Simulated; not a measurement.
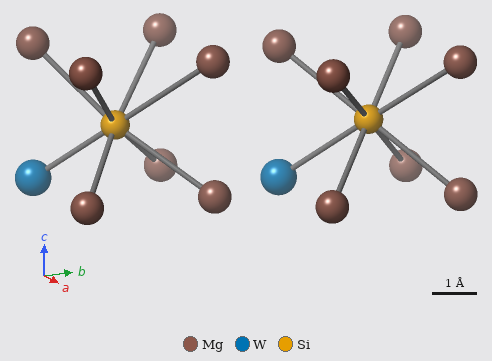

Two geometries of a defect cell of composition Mg63WSi32 (cell charge +2), drawn at one scale. One is the start of a relaxation, the other its converged end. The picture is a ball-and-stick view of the atoms within 4.2 Å of the atom that moves most (axes of the cell of the calculation (origin shifted)), seen slightly off an axis.

Method: DFT, PBEsol, PAW, plane waves. Settings: plane-wave cutoff 420 eV; k-point mesh 1 × 1 × 1; mesh shifted by (0.25, 0.25, 0.25); collinear spin; atoms relaxed in a fixed cell; force threshold 0.03 eV/Å; at most 80 steps.

**Which one is relaxed?**

The left one is the relaxed one. The atoms of the start lie slightly off their symmetric places, so part of the fall in energy undoes that. Over 6 geometry steps the energy falls by 1.117 eV per cell of the calculation. The largest force component goes from 1.2 to 0.0081 eV/Å. The atom that moves furthest is a Si atom (0.26 Å along [−3 −2 −3]). Largest moves by element: Si 0.26 Å, Mg 0.08 Å, W 0.02 Å. The cell stays as it was. Some distances before and after: Si–W 2.735 → 2.487 Å, Mg–Si 2.742 → 2.966 Å, Mg–Si 2.705 → 2.876 Å, Mg–Si 2.730 → 2.875 Å. Cost: 11 s on 1 × NVIDIA GB200 with 8 threads of Arm Neoverse-V2, peak memory 2.3 GiB.

Limits of the set-up: the cell is charged, on a uniform background, and energies carry no finite-size correction.
